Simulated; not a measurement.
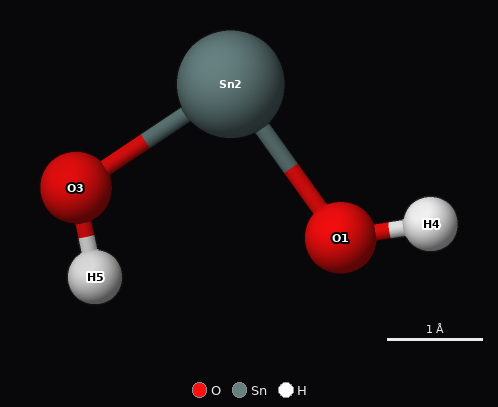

Fig. 1: The input geometry (ball-and-stick view, seen on its broad side; atoms are numbered from 1 in the order of the input). Sticks mark near contacts.

# Run report: SnH2O2, geometry relaxation

The run: geometry relaxation of SnH2O2. Method and program: HF/3-21G, RHF.

The geometry comes from this level: PBE0-D4/def2-TZVP. Figures and captions count atoms from 1; the log counts them from 0 in places.

Log
```
The last accepted step is kept in runs//last_step.txt (removed where the run ends without a failure and the disk answers)
Functional definition: HF
  name "HF"
  exchange = exact_x
  correlation = 0
680 factors; integrals over basis functions are off by at most 1.3e-4 eV
mean field evaluation 1: about -167258.2760 eV, gradient 4.8e1 eV
mean field evaluation 2: about -167258.3754 eV, gradient 4.9e1 eV
mean field evaluation 4: about -167262.6428 eV, gradient 1.9e0 eV
mean field evaluation 8: about -167262.6729 eV, gradient 3.1e-1 eV
mean field -167262.67346225 eV, -6146.7898750257 hartree, gradient 4.3e-5 eV, S^2 0.000000; 0 other end points of the search recorded, 0 dependent functions left out
the calculation of the forces begins
reference -167262.67346225 eV, -6146.7898750257 hartree; 34, 34 occupied and 21, 21 virtual orbitals, 680 factors
relax step   1: F+E_penalty+E_count = -167262.67346225 eV  Δ(F+E_penalty+E_count) = +0.000e0 eV  max|allowed force component| = 1.101e0 eV/Å  Δτ_max = 0.0000 Å  (35 SCF iters, accepted)
these checks for a lower state are left out or cut short: starts, cluster_reference, orbital_swaps, neighbouring_geometries, increment
680 factors; integrals over basis functions are off by at most 1.3e-4 eV
mean field evaluation 16: about -167262.7465 eV, gradient 1.0e0 eV
mean field -167262.74855647 eV, -6146.7926346873 hartree, gradient 6.7e-6 eV, S^2 0.000000; 0 other end points of the search recorded, 0 dependent functions left out
the calculation of the forces begins
reference -167262.74855647 eV, -6146.7926346873 hartree; 34, 34 occupied and 21, 21 virtual orbitals, 680 factors
relax step   2: F+E_penalty+E_count = -167262.74855647 eV  Δ(F+E_penalty+E_count) = -7.509e-2 eV  max|allowed force component| = 7.849e-1 eV/Å  Δτ_max = 0.0872 Å  (35 SCF iters, accepted)
these checks for a lower state are left out or cut short: starts, cluster_reference, orbital_swaps, neighbouring_geometries, increment
680 factors; integrals over basis functions are off by at most 1.3e-4 eV
mean field -167262.77609820 eV, -6146.7936468271 hartree, gradient 7.0e-6 eV, S^2 0.000000; 0 other end points of the search recorded, 0 dependent functions left out
the calculation of the forces begins
reference -167262.77609820 eV, -6146.7936468271 hartree; 34, 34 occupied and 21, 21 virtual orbitals, 680 factors
relax step   3: F+E_penalty+E_count = -167262.77609820 eV  Δ(F+E_penalty+E_count) = -2.754e-2 eV  max|allowed force component| = 4.872e-1 eV/Å  Δτ_max = 0.0441 Å  (37 SCF iters, accepted)
these checks for a lower state are left out or cut short: starts, cluster_reference, orbital_swaps, neighbouring_geometries, increment
680 factors; integrals over basis functions are off by at most 1.3e-4 eV
mean field evaluation 32: about -167262.6067 eV, gradient 4.6e0 eV
mean field -167262.78687004 eV, -6146.7940426850 hartree, gradient 7.3e-6 eV, S^2 0.000000; 0 other end points of the search recorded, 0 dependent functions left out
the calculation of the forces begins
reference -167262.78687004 eV, -6146.7940426850 hartree; 34, 34 occupied and 21, 21 virtual orbitals, 680 factors
relax step   4: F+E_penalty+E_count = -167262.78687004 eV  Δ(F+E_penalty+E_count) = -1.077e-2 eV  max|allowed force component| = 1.950e-1 eV/Å  Δτ_max = 0.0456 Å  (37 SCF iters, accepted)
these checks for a lower state are left out or cut short: starts, cluster_reference, orbital_swaps, neighbouring_geometries, increment
680 factors; integrals over basis functions are off by at most 1.3e-4 eV
mean field -167262.78913614 eV, -6146.7941259626 hartree, gradient 7.4e-6 eV, S^2 0.000000; 0 other end points of the search recorded, 0 dependent functions left out
the calculation of the forces begins
reference -167262.78913614 eV, -6146.7941259626 hartree; 34, 34 occupied and 21, 21 virtual orbitals, 680 factors
relax step   5: F+E_penalty+E_count = -167262.78913614 eV  Δ(F+E_penalty+E_count) = -2.266e-3 eV  max|allowed force component| = 6.826e-2 eV/Å  Δτ_max = 0.0173 Å  (37 SCF iters, accepted)
these checks for a lower state are left out or cut short: starts, cluster_reference, orbital_swaps, neighbouring_geometries, increment
680 factors; integrals over basis functions are off by at most 1.3e-4 eV
mean field -167262.78930793 eV, -6146.7941322758 hartree, gradient 7.5e-6 eV, S^2 0.000000; 0 other end points of the search recorded, 0 dependent functions left out
the calculation of the forces begins
reference -167262.78930793 eV, -6146.7941322758 hartree; 34, 34 occupied and 21, 21 virtual orbitals, 680 factors
relax step   6: F+E_penalty+E_count = -167262.78930793 eV  Δ(F+E_penalty+E_count) = -1.718e-4 eV  max|allowed force component| = 4.688e-3 eV/Å  Δτ_max = 0.0053 Å  (37 SCF iters, accepted)
these checks for a lower state are left out or cut short: starts, cluster_reference, orbital_swaps, neighbouring_geometries, increment
680 factors; integrals over basis functions are off by at most 1.3e-4 eV
mean field evaluation 64: about -167262.7893 eV, gradient 1.6e-5 eV
mean field -167262.78930886 eV, -6146.7941323102 hartree, gradient 7.5e-6 eV, S^2 0.000000; 0 other end points of the search recorded, 0 dependent functions left out
the calculation of the forces begins
reference -167262.78930886 eV, -6146.7941323102 hartree; 34, 34 occupied and 21, 21 virtual orbitals, 680 factors
relax step   7: F+E_penalty+E_count = -167262.78930886 eV  Δ(F+E_penalty+E_count) = -9.356e-7 eV  max|allowed force component| = 1.303e-3 eV/Å  Δτ_max = 0.0004 Å  (37 SCF iters, accepted)
```

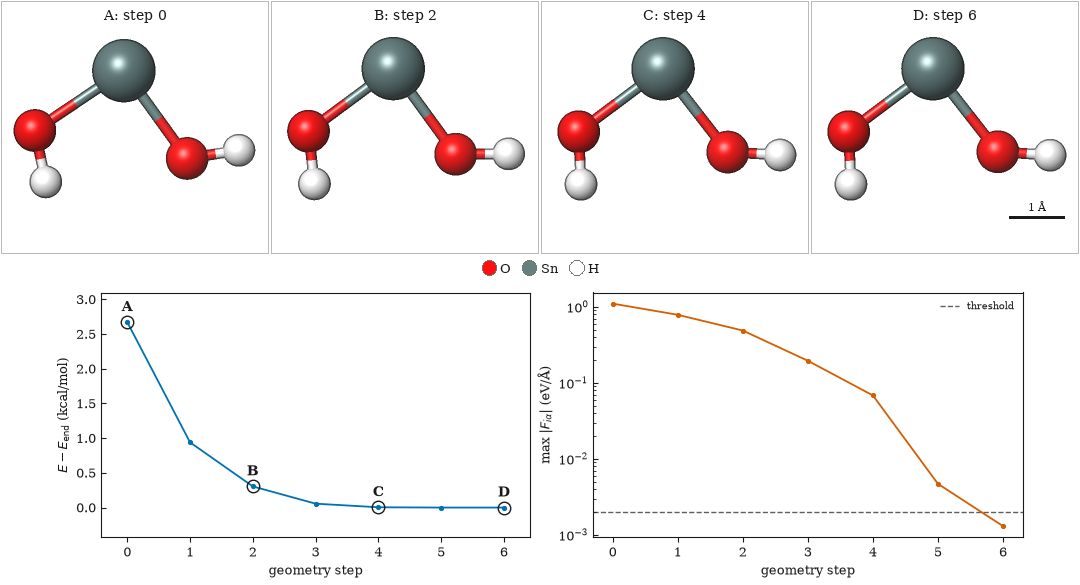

Fig. 2: Frames of the relaxation (ball-and-stick view, seen on its broad side) above the curves, on which the letters mark them (the first geometry is step 0 here and step 1 in the log).

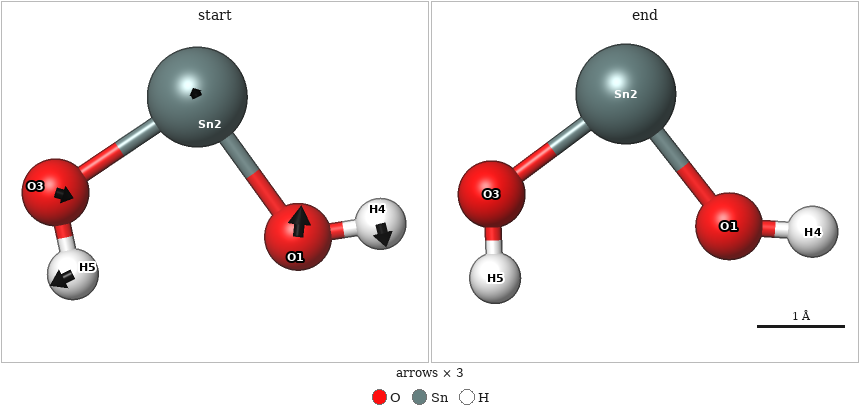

Fig. 3: Before (left) and after (right) the relaxation, at one scale (ball-and-stick view, seen on its broad side). The black arrows give the displacements, magnified 3 times. Over 6 geometry steps the energy falls by 2.67 kcal/mol. The largest force component goes from 1.1 to 0.0013 eV/Å. The atom that moves furthest after the best rigid fit is O1 (0.12 Å). Largest moves by element: O 0.12 Å, H 0.10 Å, Sn 0.04 Å. Distances before and after: O1–Sn2 1.987 → 1.936 Å, Sn2–O3 1.966 → 1.929 Å. Among the angles that change: Sn2–O1–H4 116.9° → 131.8°, Sn2–O3–H5 111.9° → 124.3°. (Atoms are counted from 1 in the order of the input.)

```
680 factors; integrals over basis functions are off by at most 1.3e-4 eV
mean field -167262.78930886 eV, -6146.7941323102 hartree, gradient 7.5e-6 eV, S^2 0.000000; 1 other end points of the search recorded, 0 dependent functions left out
the calculation of the forces begins
reference -167262.78930886 eV, -6146.7941323102 hartree; 34, 34 occupied and 21, 21 virtual orbitals, 680 factors
Total energy: -167262.78930886 eV, -6146.7941323102 hartree
Atom 0 at    -1.016240     0.085568    -0.540405 Å, force    -0.000902    -0.000601     0.000189 eV/Å
Atom 1 at    -0.143925    -0.969234     0.828984 Å, force     0.000253     0.001120    -0.000947 eV/Å
Atom 2 at     1.499141     0.014137     0.598867 Å, force    -0.000023     0.000127    -0.000141 eV/Å
Atom 3 at    -1.907434     0.060860    -0.896726 Å, force     0.001303     0.000089     0.000466 eV/Å
Atom 4 at     1.618258     0.734969    -0.032221 Å, force    -0.000631    -0.000735     0.000433 eV/Å
Dipole moment:    -0.476439    -0.105370    -0.103322 e Å
```

Trajectory as extended XYZ (Å, eV, eV/Å), 7 frames, from step=1 to step=7
```
5
Properties=species:S:1:pos:R:3:forces:R:3 step=1 energy=-167262.67346
O    -0.9843    0.1778   -0.6138    0.7169  -0.6532   0.9229
Sn   -0.1537   -0.9439    0.8009    0.3214   0.5648  -0.3973
O     1.5618    0.0029    0.6361   -1.1008  -0.5151   0.0184
H    -1.9012   -0.0056   -0.8314   -0.3485   0.1647  -0.3041
H     1.5272    0.6951   -0.0333    0.4110   0.4387  -0.2399
5
Properties=species:S:1:pos:R:3:forces:R:3 step=2 energy=-167262.74856
O    -0.9316    0.1400   -0.5559   -0.7849  -0.3160  -0.0352
Sn   -0.1666   -0.9871    0.8362    0.5314   0.3508  -0.1054
O     1.4845    0.0102    0.5964   -0.1521  -0.0637  -0.0046
H    -1.8521    0.0399   -0.8533    0.4027   0.2385  -0.0542
H     1.5155    0.7233   -0.0650    0.0028  -0.2095   0.1994
5
Properties=species:S:1:pos:R:3:forces:R:3 step=3 energy=-167262.77610
O    -0.9716    0.1220   -0.5559   -0.4872  -0.1991  -0.0191
Sn   -0.1495   -0.9717    0.8289    0.0434   0.0553  -0.0338
O     1.5005    0.0076    0.6057   -0.0229   0.1768  -0.1771
H    -1.8861    0.0441   -0.8717    0.4013   0.1267   0.0511
H     1.5564    0.7242   -0.0484    0.0654  -0.1596   0.1788
5
Properties=species:S:1:pos:R:3:forces:R:3 step=4 energy=-167262.78687
O    -1.0039    0.1006   -0.5494   -0.1628  -0.0867   0.0127
Sn   -0.1444   -0.9672    0.8269   -0.0413   0.0164  -0.0331
O     1.5046    0.0101    0.6050   -0.0193   0.1457  -0.1460
H    -1.9062    0.0519   -0.8877    0.1950   0.0368   0.0483
H     1.5998    0.7309   -0.0363    0.0285  -0.1122   0.1182
5
Properties=species:S:1:pos:R:3:forces:R:3 step=5 energy=-167262.78914
O    -1.0138    0.0895   -0.5430    0.0309  -0.0198   0.0318
Sn   -0.1456   -0.9688    0.8279    0.0351   0.0310  -0.0144
O     1.4994    0.0141    0.5989   -0.0373  -0.0683   0.0487
H    -1.9066    0.0575   -0.8933   -0.0380   0.0092  -0.0248
H     1.6164    0.7339   -0.0320    0.0093   0.0478  -0.0412
5
Properties=species:S:1:pos:R:3:forces:R:3 step=6 energy=-167262.78931
O    -1.0164    0.0857   -0.5406    0.0017   0.0016  -0.0007
Sn   -0.1439   -0.9690    0.8287   -0.0017  -0.0047   0.0037
O     1.4992    0.0141    0.5990    0.0024   0.0025  -0.0014
H    -1.9076    0.0606   -0.8965   -0.0026   0.0005  -0.0017
H     1.6185    0.7349   -0.0321    0.0003   0.0001   0.0001
5
Properties=species:S:1:pos:R:3:forces:R:3 step=7 energy=-167262.78931
O    -1.0162    0.0856   -0.5404   -0.0009  -0.0006   0.0002
Sn   -0.1439   -0.9692    0.8290    0.0003   0.0011  -0.0009
O     1.4991    0.0141    0.5989    0.0000   0.0001  -0.0001
H    -1.9074    0.0609   -0.8967    0.0013   0.0001   0.0005
H     1.6183    0.7350   -0.0322   -0.0006  -0.0007   0.0004
```

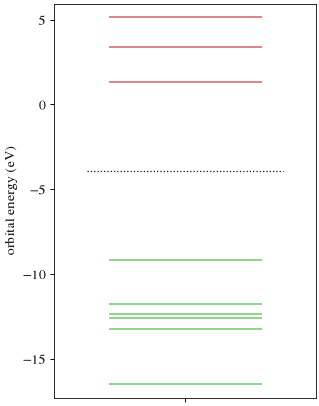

Fig. 4: Orbital energies near the frontier; the dotted line parts filled from empty levels, and levels within 0.02 eV of each other stand side by side. Highest filled −9.15 eV, lowest empty 1.33 eV, 10.48 eV apart.

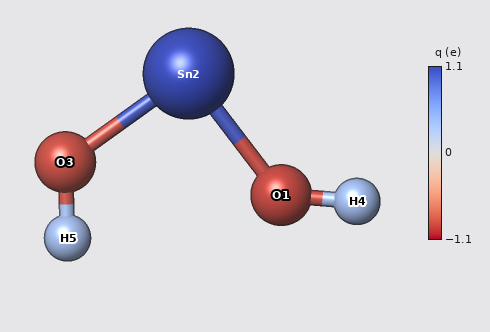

Fig. 5: Mulliken charges, as the colour of each atom (ball-and-stick view, seen on its broad side; atoms are numbered from 1 in the order of the input; Mulliken charges depend strongly on the basis). By element: O −0.94 to −0.91, Sn +1.08 and H +0.38 e.

The run was set up as follows.

Input file
```yaml
basis:
  gaussian:
    orbitals: 3-21G.json
crystal:
  periodic: [false, false, false]
  atoms:
    - symbol: O
      position_ang: [-0.984300, 0.177800, -0.613800]
    - symbol: Sn
      position_ang: [-0.153700, -0.943900, 0.800900]
    - symbol: O
      position_ang: [1.561800, 0.002900, 0.636100]
    - symbol: H
      position_ang: [-1.901200, -0.005600, -0.831400]
    - symbol: H
      position_ang: [1.527200, 0.695100, -0.033300]
output: {orbitals: {seedname: orbitals}}
hamiltonian:
  xc: hf
total_charge: 0
relax:
  f_tol: 0.002
```

Command:
```bash
dft run in.yaml --threads 1 --pin off --max-ram 3480MiB --events-out events.jsonl --progress --plain --runs-dir runs
```

Key numbers

- outcome: converged
- total energy: −6146.794132 hartree
- basis functions: 55
- largest force: 0.001 eV/Å
- SCF solution under orbital rotations: stable
- HOMO: −9.15 eV
- LUMO: 1.33 eV
- dipole moment: 2.40 D
- hardware: 1 thread of Arm Neoverse N1, 112 GiB of memory available, shared host
- wall time: 15 s
- peak memory: 0.11 GiB
